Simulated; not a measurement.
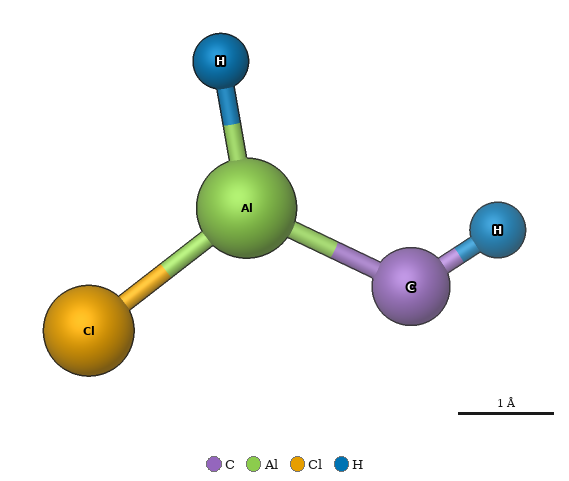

**Figure 1.** The input geometry (ball-and-stick view, seen on its broad side). Sticks mark near contacts. Bond lengths as drawn: Al–C 1.93 Å, Al–Cl 2.10 Å, Al–H 1.58 Å and C–H 1.09 Å.

CH₂AlCl: geometry relaxation

- system: CH₂AlCl
- method: wB97X-V/def2-SVP, RKS

Figures and captions count atoms from 1; the log counts them from 0 in places.

Output:
```
The last accepted step is kept in runs//last_step.txt (removed where the run ends without a failure and the disk answers)
Functional definition: wB97X-V
  name "wB97X-V"
  parameter omega = 0.3/bohr
  parameter cx = 0.167
  parameter cx1 = 0.603
  parameter cx2 = 1.194
  parameter css0 = 0.556
  parameter css1 = -0.257
  parameter cos0 = 1.219
  parameter cos1 = -1.850
  parameter b = 6.0
  parameter c = 0.01
  exchange = spin_sum(e_x_unif_sr(omega)*poly(b97_u_x, 1 - cx, cx1, cx2)) + cx*exact_x_sr(omega) + exact_x_lr(omega)
  correlation = spin_sum(e_c_pw_same_spin*poly(b97_u_same, css0, css1))
      + integral(e_c_pw_opposite_spin*poly(b97_u_opposite, cos0, cos1)) + vv10(b, c)
616 factors; integrals over basis functions are off by at most 4.1e-4 eV
205 factors; integrals over basis functions are off by at most 9.8e-7 eV
mean field evaluation 1: about -20174.7843 eV, gradient 1.7e1 eV
mean field evaluation 2: about -20175.5268 eV, gradient 9.4e0 eV
mean field evaluation 4: about -20175.7700 eV, gradient 2.1e-1 eV
mean field evaluation 8: about -20175.7782 eV, gradient 6.7e-3 eV
mean field evaluation 16: about -20175.7782 eV, gradient 3.3e-4 eV
mean field evaluation 32: about -20175.6530 eV, gradient 2.0e0 eV
mean field -20175.77815818 eV, -741.4461716796 hartree, gradient 2.5e-6 eV, S^2 0.000000; 2 other end points of the search recorded, 0 dependent functions left out
the calculation of the forces begins
reference -20175.77815653 eV, -741.4461716190 hartree; 19, 19 occupied and 41, 41 virtual orbitals, 616 factors
relax step   1: F+E_penalty+E_count = -20175.77815818 eV  Δ(F+E_penalty+E_count) = +0.000e0 eV  max|allowed force component| = 9.185e-1 eV/Å  Δτ_max = 0.0000 Å  (99 SCF iters, accepted)
these checks for a lower state are left out or cut short: starts, cluster_reference, orbital_swaps, neighbouring_geometries, increment
616 factors; integrals over basis functions are off by at most 4.4e-4 eV
205 factors; integrals over basis functions are off by at most 1.0e-6 eV
mean field -20175.82711054 eV, -741.4479706456 hartree, gradient 2.6e-5 eV, S^2 0.000000; 0 other end points of the search recorded, 0 dependent functions left out
[... from here on the field's lines of each further geometry are left out, up to the last ...]
relax step   2: F+E_penalty+E_count = -20175.82711054 eV  Δ(F+E_penalty+E_count) = -4.895e-2 eV  max|allowed force component| = 5.304e-1 eV/Å  Δτ_max = 0.0883 Å  (54 SCF iters, accepted)
relax step   3: F+E_penalty+E_count = -20175.85212468 eV  Δ(F+E_penalty+E_count) = -2.501e-2 eV  max|allowed force component| = 2.632e-1 eV/Å  Δτ_max = 0.0674 Å  (42 SCF iters, accepted)
relax step   4: F+E_penalty+E_count = -20175.82144787 eV  Δ(F+E_penalty+E_count) = +3.068e-2 eV  max|allowed force component| = 1.843e0 eV/Å  Δτ_max = 0.1992 Å  (45 SCF iters, rejected (line search))
relax step   5: F+E_penalty+E_count = -20175.89494420 eV  Δ(F+E_penalty+E_count) = -4.282e-2 eV  max|allowed force component| = 6.706e-1 eV/Å  Δτ_max = 0.0995 Å  (50 SCF iters, accepted)
relax step   6: F+E_penalty+E_count = -20175.96074071 eV  Δ(F+E_penalty+E_count) = -6.580e-2 eV  max|allowed force component| = 7.146e-1 eV/Å  Δτ_max = 0.0979 Å  (41 SCF iters, accepted)
relax step   7: F+E_penalty+E_count = -20176.05916224 eV  Δ(F+E_penalty+E_count) = -9.842e-2 eV  max|allowed force component| = 1.281e0 eV/Å  Δτ_max = 0.1463 Å  (44 SCF iters, accepted)
relax step   8: F+E_penalty+E_count = -20176.13989149 eV  Δ(F+E_penalty+E_count) = -8.073e-2 eV  max|allowed force component| = 9.177e-1 eV/Å  Δτ_max = 0.2000 Å  (44 SCF iters, accepted)
relax step   9: F+E_penalty+E_count = -20176.19037895 eV  Δ(F+E_penalty+E_count) = -5.049e-2 eV  max|allowed force component| = 8.842e-1 eV/Å  Δτ_max = 0.1321 Å  (42 SCF iters, accepted)
relax step  10: F+E_penalty+E_count = -20176.09666510 eV  Δ(F+E_penalty+E_count) = +9.371e-2 eV  max|allowed force component| = 2.645e0 eV/Å  Δτ_max = 0.1447 Å  (48 SCF iters, rejected (line search))
relax step  11: F+E_penalty+E_count = -20176.24817174 eV  Δ(F+E_penalty+E_count) = -5.779e-2 eV  max|allowed force component| = 2.722e-1 eV/Å  Δτ_max = 0.0724 Å  (51 SCF iters, accepted)
relax step  12: F+E_penalty+E_count = -20176.25862480 eV  Δ(F+E_penalty+E_count) = -1.045e-2 eV  max|allowed force component| = 4.286e-1 eV/Å  Δτ_max = 0.0988 Å  (49 SCF iters, accepted)
relax step  13: F+E_penalty+E_count = -20176.27445780 eV  Δ(F+E_penalty+E_count) = -1.583e-2 eV  max|allowed force component| = 2.385e-1 eV/Å  Δτ_max = 0.0692 Å  (49 SCF iters, accepted)
relax step  14: F+E_penalty+E_count = -20176.28041572 eV  Δ(F+E_penalty+E_count) = -5.958e-3 eV  max|allowed force component| = 1.946e-1 eV/Å  Δτ_max = 0.0274 Å  (46 SCF iters, accepted)
relax step  15: F+E_penalty+E_count = -20176.28509226 eV  Δ(F+E_penalty+E_count) = -4.677e-3 eV  max|allowed force component| = 1.288e-1 eV/Å  Δτ_max = 0.0436 Å  (48 SCF iters, accepted)
relax step  16: F+E_penalty+E_count = -20176.28521885 eV  Δ(F+E_penalty+E_count) = -1.266e-4 eV  max|allowed force component| = 2.825e-1 eV/Å  Δτ_max = 0.0957 Å  (47 SCF iters, accepted)
relax step  17: F+E_penalty+E_count = -20176.28506240 eV  Δ(F+E_penalty+E_count) = +1.564e-4 eV  max|allowed force component| = 2.698e-1 eV/Å  Δτ_max = 0.0312 Å  (52 SCF iters, rejected (line search))
relax step  18: F+E_penalty+E_count = -20176.28843210 eV  Δ(F+E_penalty+E_count) = -3.213e-3 eV  max|allowed force component| = 4.612e-2 eV/Å  Δτ_max = 0.0151 Å  (50 SCF iters, accepted)
relax step  19: F+E_penalty+E_count = -20176.28652716 eV  Δ(F+E_penalty+E_count) = +1.905e-3 eV  max|allowed force component| = 1.558e-1 eV/Å  Δτ_max = 0.0601 Å  (54 SCF iters, rejected (line search))
relax step  20: F+E_penalty+E_count = -20176.29001890 eV  Δ(F+E_penalty+E_count) = -1.587e-3 eV  max|allowed force component| = 4.021e-2 eV/Å  Δτ_max = 0.0295 Å  (49 SCF iters, accepted)
relax step  21: F+E_penalty+E_count = -20176.29043696 eV  Δ(F+E_penalty+E_count) = -4.181e-4 eV  max|allowed force component| = 2.598e-2 eV/Å  Δτ_max = 0.0302 Å  (50 SCF iters, accepted)
the calculation of the forces begins
reference -20176.29048838 eV, -741.4649994671 hartree; 19, 19 occupied and 41, 41 virtual orbitals, 616 factors
relax step  22: F+E_penalty+E_count = -20176.29048999 eV  Δ(F+E_penalty+E_count) = -5.303e-5 eV  max|allowed force component| = 6.562e-3 eV/Å  Δτ_max = 0.0036 Å  (47 SCF iters, accepted)
616 factors; integrals over basis functions are off by at most 3.2e-4 eV
205 factors; integrals over basis functions are off by at most 9.6e-7 eV
mean field evaluation 192: about -20176.2895 eV, gradient 1.1e-1 eV
```

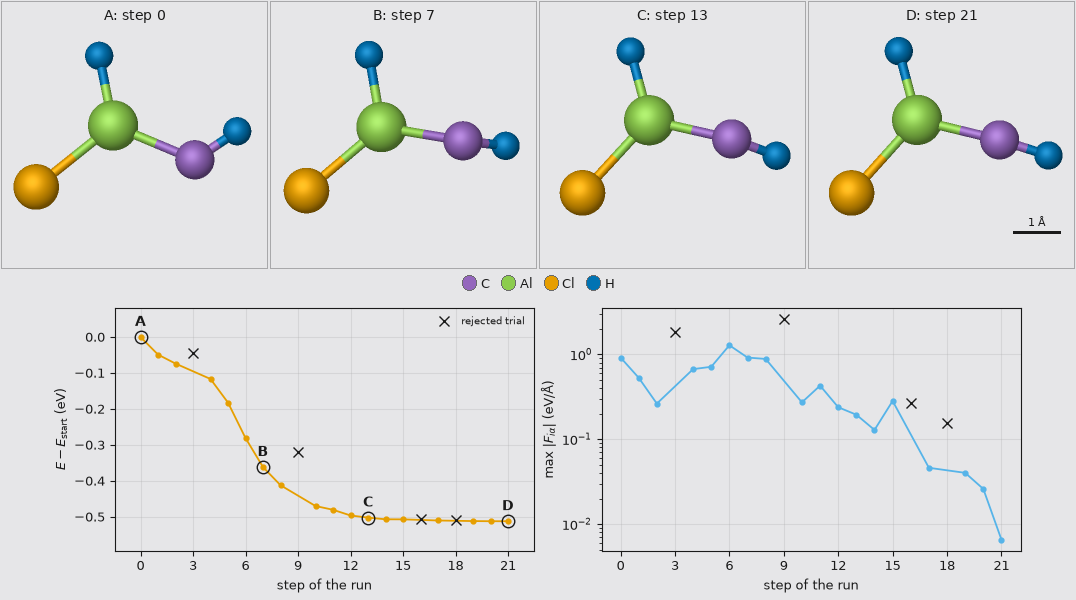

**Figure 2.** Frames of the relaxation (ball-and-stick view, seen at a tilt) above the curves, on which the letters mark them (the first geometry is step 0 here and step 1 in the log).

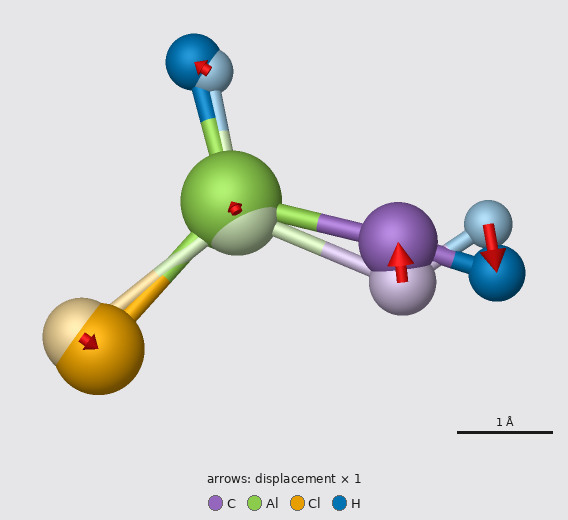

**Figure 3.** Start (faint) and end (solid) with the displacements as red arrows, at true length (ball-and-stick view, seen at a tilt). The two geometries are laid on each other by the best rigid fit. The atom that moves furthest after the best rigid fit is H4 (0.52 Å). Largest moves by element: H 0.52 Å, C 0.43 Å, Cl 0.22 Å, Al 0.14 Å. Among the contacts that change: C1–Al2 1.929 → 1.871 Å, C1–H4 1.090 → 1.095 Å, Al2–H5 1.576 → 1.572 Å. Among the angles that change: Al2–C1–H4 121.4° → 159.7°, Cl3–Al2–H5 117.6° → 123.6°, C1–Al2–H5 125.7° → 120.9°. The energy falls by 0.512 eV in 21 geometry steps. Largest force component: 0.92 eV/Å at the start, 0.0066 eV/Å at the end. The line search rejected the trial steps at points 3, 9, 16, 18 (counted from 0) and went back. (Atoms are counted from 1 in the order of the input.)

```
mean field -20176.29048999 eV, -741.4649995261 hartree, gradient 9.5e-6 eV, S^2 0.000000; 3 other end points of the search recorded, 0 dependent functions left out
the calculation of the forces begins
reference -20176.29048838 eV, -741.4649994671 hartree; 19, 19 occupied and 41, 41 virtual orbitals, 616 factors
Total energy: -20176.29048838 eV, -741.4649994671 hartree
Atom 0 at     0.768136     0.255783     0.442082 Å, force     0.002314     0.006562     0.004605 eV/Å
Atom 1 at     0.354970    -1.558483     0.246841 Å, force    -0.000950    -0.003077     0.002797 eV/Å
Atom 2 at    -1.363415    -1.966766    -0.898200 Å, force    -0.001102    -0.000650    -0.001780 eV/Å
Atom 3 at     0.800051     1.261270     0.874740 Å, force    -0.000512    -0.003522    -0.003852 eV/Å
Atom 4 at     1.325857    -2.670105     0.787037 Å, force     0.000250     0.000688    -0.001769 eV/Å
Dipole moment:     0.172058     0.216876     0.296784 e Å
```

Trajectory as extended XYZ (Å, eV, eV/Å), 22 frames, from step=1 to step=22:
```
5
Properties=species:S:1:pos:R:3:forces:R:3 step=1 energy=-20175.77816
C     0.4556    0.4789    0.3503   -0.5235   0.8638  -0.4347
Al    0.2796   -1.4373    0.2127    0.0029  -0.9185   0.0103
Cl   -1.2642   -2.1561   -1.0229    0.0880   0.0218   0.0716
H     1.2268    0.9360    0.9708    0.4896   0.2096   0.4020
H     1.1878   -2.4998    0.9416   -0.0570  -0.1768  -0.0493
5
Properties=species:S:1:pos:R:3:forces:R:3 step=2 energy=-20175.82711
C     0.4456    0.5217    0.3314   -0.1648   0.4172  -0.1928
Al    0.3013   -1.4392    0.2296    0.0337  -0.5304   0.0522
Cl   -1.2396   -2.1587   -0.9997   -0.0442   0.0221  -0.0267
H     1.2198    0.9772    0.9745    0.1677   0.0177   0.1767
H     1.1585   -2.5793    0.9167    0.0075   0.0734  -0.0094
5
Properties=species:S:1:pos:R:3:forces:R:3 step=3 energy=-20175.85213
C     0.4708    0.5451    0.2734    0.2632   0.1038  -0.0123
Al    0.3068   -1.4511    0.2301   -0.0475  -0.0787   0.0467
Cl   -1.2544   -2.1532   -0.9854   -0.0486  -0.0021   0.0140
H     1.1920    0.9673    1.0190   -0.2114  -0.1099  -0.0114
H     1.1704   -2.5864    0.9155    0.0443   0.0869  -0.0370
5
Properties=species:S:1:pos:R:3:forces:R:3 step=4 energy=-20175.82145 accepted=F
C     0.5923    0.5652    0.1168    1.1071  -0.0591   1.8432
Al    0.3075   -1.4666    0.2196   -0.0784   0.5645  -0.1903
Cl   -1.3093   -2.1483   -0.9433   -0.0222  -0.0016   0.1149
H     1.0873    0.9361    1.1516   -1.0770  -0.5556  -1.7373
H     1.2078   -2.5648    0.9078    0.0706   0.0518  -0.0305
5
Properties=species:S:1:pos:R:3:forces:R:3 step=5 energy=-20175.89494
C     0.5412    0.5389    0.2034    0.6706   0.0382   0.3968
Al    0.2994   -1.4557    0.2203   -0.1247   0.1513  -0.0036
Cl   -1.2880   -2.1530   -0.9692   -0.0262   0.0025   0.0839
H     1.1382    0.9457    1.0833   -0.5948  -0.2086  -0.4084
H     1.1948   -2.5543    0.9147    0.0751   0.0165  -0.0688
5
Properties=species:S:1:pos:R:3:forces:R:3 step=6 energy=-20175.96074
C     0.6259    0.5167    0.1597    0.7146  -0.0309   0.6924
Al    0.2894   -1.4529    0.2183   -0.1074   0.1880  -0.0732
Cl   -1.3126   -2.1513   -0.9516   -0.0493   0.0247   0.1034
H     1.0715    0.9438    1.1232   -0.6427  -0.1958  -0.6520
H     1.2115   -2.5346    0.9029    0.0848   0.0139  -0.0706
5
Properties=species:S:1:pos:R:3:forces:R:3 step=7 energy=-20176.05916
C     0.7592    0.4638    0.1306    0.5076   0.1422   1.2809
Al    0.2804   -1.4538    0.2084   -0.0203   0.1589  -0.1243
Cl   -1.3509   -2.1404   -0.9277   -0.0504   0.0576   0.0955
H     0.9620    0.9650    1.1556   -0.4998  -0.3689  -1.1891
H     1.2348   -2.5128    0.8855    0.0628   0.0103  -0.0630
5
Properties=species:S:1:pos:R:3:forces:R:3 step=8 energy=-20176.13989
C     0.9175    0.3537    0.1837   -0.2618   0.1776   0.9177
Al    0.2054   -1.4581    0.2819    0.3948   0.0371  -0.5692
Cl   -1.3745   -2.1173   -0.9394   -0.1050   0.0657   0.1591
H     0.8474    1.0108    1.1047    0.0496  -0.1742  -0.6810
H     1.2898   -2.4674    0.8215   -0.0776  -0.1063   0.1733
5
Properties=species:S:1:pos:R:3:forces:R:3 step=9 energy=-20176.19038
C     0.9258    0.3366    0.2485   -0.3735  -0.7937   0.0768
Al    0.2830   -1.5378    0.2107    0.1332   0.8842  -0.1492
Cl   -1.4446   -2.0425   -0.9339    0.4791   0.0665   0.3299
H     0.7837    1.0851    1.0562   -0.0196  -0.0233  -0.1233
H     1.3377   -2.5198    0.8710   -0.2192  -0.1337  -0.1341
5
Properties=species:S:1:pos:R:3:forces:R:3 step=10 energy=-20176.09667 accepted=F
C     0.9179    0.2264    0.2865    0.1609   2.6445   0.5483
Al    0.3948   -1.4955    0.1700   -0.9843  -2.4565  -0.0633
Cl   -1.4330   -1.9188   -0.8692    0.6232   0.0727   0.2061
H     0.6636    1.0686    0.9772    0.3860  -0.2903  -0.4334
H     1.3424   -2.5590    0.8881   -0.1857   0.0296  -0.2577
5
Properties=species:S:1:pos:R:3:forces:R:3 step=11 energy=-20176.24817
C     0.9418    0.2912    0.2957   -0.2722   0.1290   0.0110
Al    0.3035   -1.5085    0.2149    0.1179  -0.1057  -0.0101
Cl   -1.4128   -2.0228   -0.9007    0.1534   0.0573   0.0741
H     0.7376    1.1121    1.0074    0.1260   0.0190  -0.0437
H     1.3155   -2.5503    0.8352   -0.1250  -0.0995  -0.0314
5
Properties=species:S:1:pos:R:3:forces:R:3 step=12 energy=-20176.25862
C     0.8531    0.3121    0.2577    0.1467   0.4286   0.3859
Al    0.3408   -1.5091    0.2170   -0.1030  -0.3494   0.0106
Cl   -1.3797   -2.0012   -0.8895    0.0030  -0.0069   0.0060
H     0.7721    1.1154    1.0212   -0.0289  -0.0888  -0.3161
H     1.2994   -2.5955    0.8461   -0.0178   0.0166  -0.0864
5
Properties=species:S:1:pos:R:3:forces:R:3 step=13 energy=-20176.27446
C     0.8845    0.3112    0.2906   -0.0831   0.1961   0.2385
Al    0.3521   -1.5196    0.2291    0.0140  -0.1099   0.0446
Cl   -1.3764   -1.9907   -0.8784    0.0349   0.0370   0.0018
H     0.7317    1.1614    0.9889    0.0604  -0.1751  -0.2331
H     1.2936   -2.6406    0.8224   -0.0262   0.0519  -0.0518
5
Properties=species:S:1:pos:R:3:forces:R:3 step=14 energy=-20176.28042
C     0.8712    0.3042    0.3118   -0.0391  -0.1946  -0.0407
Al    0.3591   -1.5300    0.2373    0.0008   0.0406   0.0309
Cl   -1.3705   -1.9743   -0.8769    0.0116   0.0173  -0.0135
H     0.7285    1.1743    0.9650    0.0063   0.1432   0.0422
H     1.2973   -2.6525    0.8153    0.0204  -0.0064  -0.0188
5
Properties=species:S:1:pos:R:3:forces:R:3 step=15 energy=-20176.28509
C     0.8530    0.2900    0.3401   -0.0370  -0.1288  -0.0341
Al    0.3673   -1.5410    0.2525    0.0078   0.0197   0.0137
Cl   -1.3608   -1.9529   -0.8750   -0.0173   0.0053  -0.0245
H     0.7230    1.2033    0.9329    0.0202   0.1040   0.0404
H     1.3032   -2.6777    0.8020    0.0263  -0.0003   0.0045
5
Properties=species:S:1:pos:R:3:forces:R:3 step=16 energy=-20176.28522
C     0.7978    0.2575    0.4112   -0.0323   0.2821   0.1267
Al    0.3752   -1.5672    0.2824   -0.0131   0.0382  -0.0871
Cl   -1.3447   -1.9175   -0.8807   -0.0323  -0.0177  -0.0005
H     0.7357    1.2636    0.8635    0.0416  -0.2825  -0.0989
H     1.3216   -2.7147    0.7762    0.0360  -0.0201   0.0598
5
Properties=species:S:1:pos:R:3:forces:R:3 step=17 energy=-20176.28506 accepted=F
C     0.7698    0.2521    0.4238    0.0544  -0.0487   0.0405
Al    0.3664   -1.5721    0.2688    0.1941   0.1711   0.0777
Cl   -1.3419   -1.9179   -0.8820   -0.2698  -0.0983  -0.1602
H     0.7623    1.2564    0.8603   -0.0140   0.0202   0.0032
H     1.3290   -2.6967    0.7816    0.0352  -0.0444   0.0388
5
Properties=species:S:1:pos:R:3:forces:R:3 step=18 energy=-20176.28843
C     0.7967    0.2606    0.4107   -0.0221  -0.0253  -0.0022
Al    0.3725   -1.5641    0.2685    0.0302   0.0461  -0.0118
Cl   -1.3512   -1.9254   -0.8822   -0.0389  -0.0237  -0.0210
H     0.7444    1.2539    0.8712    0.0243  -0.0035   0.0154
H     1.3231   -2.7033    0.7843    0.0065   0.0065   0.0195
5
Properties=species:S:1:pos:R:3:forces:R:3 step=19 energy=-20176.28653 accepted=F
C     0.7443    0.2593    0.4401    0.1558  -0.1404   0.0529
Al    0.3740   -1.5622    0.2414   -0.1135   0.0344   0.0027
Cl   -1.3575   -1.9509   -0.8908   -0.0139  -0.0316  -0.0196
H     0.8006    1.2618    0.8698   -0.0619   0.1087  -0.0132
H     1.3241   -2.6863    0.7919    0.0335   0.0289  -0.0228
5
Properties=species:S:1:pos:R:3:forces:R:3 step=20 energy=-20176.29002
C     0.7819    0.2572    0.4283   -0.0112  -0.0255  -0.0215
Al    0.3652   -1.5602    0.2525    0.0031  -0.0056   0.0149
Cl   -1.3590   -1.9478   -0.8898   -0.0160  -0.0107  -0.0172
H     0.7738    1.2567    0.8736    0.0170   0.0402   0.0235
H     1.3238   -2.6841    0.7878    0.0071   0.0015   0.0003
5
Properties=species:S:1:pos:R:3:forces:R:3 step=21 energy=-20176.29044
C     0.7653    0.2565    0.4433    0.0122   0.0050   0.0178
Al    0.3551   -1.5589    0.2459   -0.0130   0.0161  -0.0014
Cl   -1.3639   -1.9686   -0.8989    0.0086   0.0009   0.0048
H     0.8032    1.2629    0.8750   -0.0088  -0.0260  -0.0173
H     1.3259   -2.6702    0.7872    0.0010   0.0040  -0.0038
5
Properties=species:S:1:pos:R:3:forces:R:3 step=22 energy=-20176.29049
C     0.7681    0.2558    0.4421    0.0023   0.0066   0.0046
Al    0.3550   -1.5585    0.2468   -0.0009  -0.0031   0.0028
Cl   -1.3634   -1.9668   -0.8982   -0.0011  -0.0006  -0.0018
H     0.8001    1.2613    0.8747   -0.0005  -0.0035  -0.0039
H     1.3259   -2.6701    0.7870    0.0003   0.0007  -0.0018
```

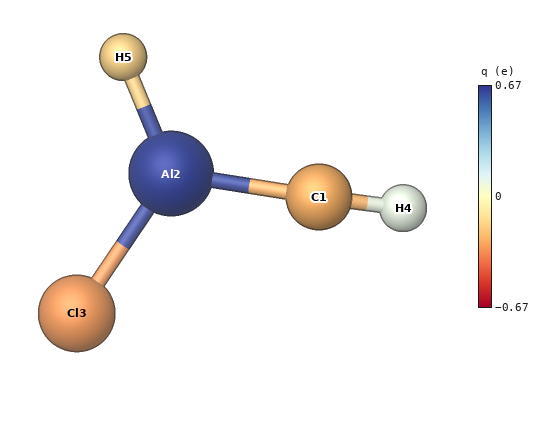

**Figure 4.** Mulliken charges, as the colour of each atom (ball-and-stick view, seen on its broad side; atoms are numbered from 1 in the order of the input). By element: C −0.26, Al +0.63, Cl −0.30 and H −0.16 to +0.09 e.

This output came from the following input.

The input:
```yaml
crystal:
  periodic: [false, false, false]
  atoms:
    - {symbol: C, position_ang: [0.455600, 0.478900, 0.350300]}
    - {symbol: Al, position_ang: [0.279600, -1.437300, 0.212700]}
    - {symbol: Cl, position_ang: [-1.264200, -2.156100, -1.022900]}
    - {symbol: H, position_ang: [1.226800, 0.936000, 0.970800]}
    - {symbol: H, position_ang: [1.187800, -2.499800, 0.941600]}
basis:
  gaussian:
    orbitals: def2-SVP
relax: {}
hamiltonian:
  xc: {name: wB97X-V}
```

Run as:
```bash
dft run in.yaml --threads 1 --pin off --max-ram 3480MiB --events-out events.jsonl --progress --plain --runs-dir runs
```

Results in brief:

```json
{"quantity": "outcome", "value": "converged"}
{"quantity": "total energy", "value": "−741.464999 hartree"}
{"quantity": "basis functions", "value": "60"}
{"quantity": "largest force", "value": "0.008 eV/Å"}
{"quantity": "SCF solution under orbital rotations", "value": "stable"}
{"quantity": "dipole moment", "value": "1.95 D"}
{"quantity": "hardware", "value": "1 thread of Arm Neoverse V1, 24 GiB of memory available, shared host"}
{"quantity": "wall time", "value": "3 min"}
{"quantity": "peak memory", "value": "0.17 GiB"}
```
